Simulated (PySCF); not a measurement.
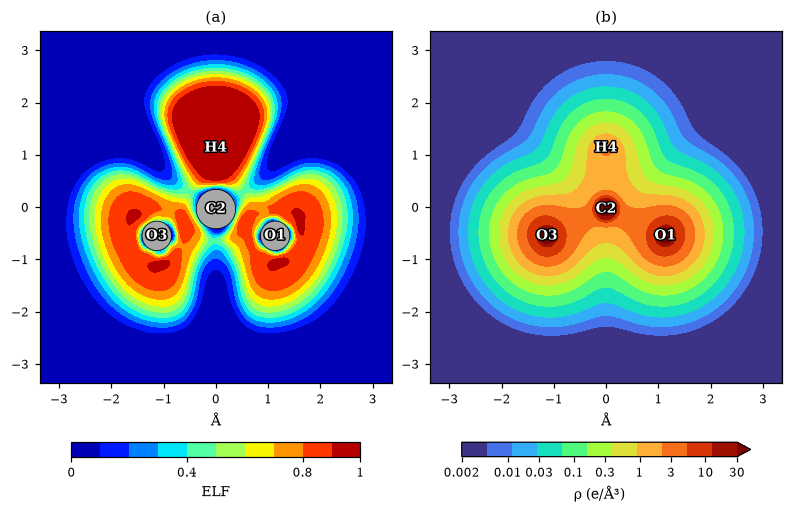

The picture shows: CHO$_{2}$ (charge −1). (a) ELF; (b) electron density on the molecular plane. Grey discs cover the atomic cores in the ELF map.

Geometry: PBE0-D3(BJ)/def2-SVP.

Theory: PySCF, PBE0/pcSseg-1, SCF density, gas phase, non-relativistic.

### Interpret the plot.

The plane passes through O, C and H nuclei. C–O (1.24 Å): the density is about 3 e/Å³ at the midpoint; the ELF peaks at about 0.90 between the atoms: a polar covalent bond. C–H (1.17 Å): ρ is about 1.7 e/Å³ halfway; the ELF climbs to about 1 towards the hydrogen, as it does in any bond to H; a covalent bond by its length. The ELF also peaks beside O3 and O1, away from the bonds: lone-pair regions.

Timing: the PBE0/pcSseg-1 NMR shielding run behind this (4 atoms in its input) took 2.4 s on one thread of Arm Neoverse V1, with a peak memory of 0.27 GiB. The host was shared with other jobs.
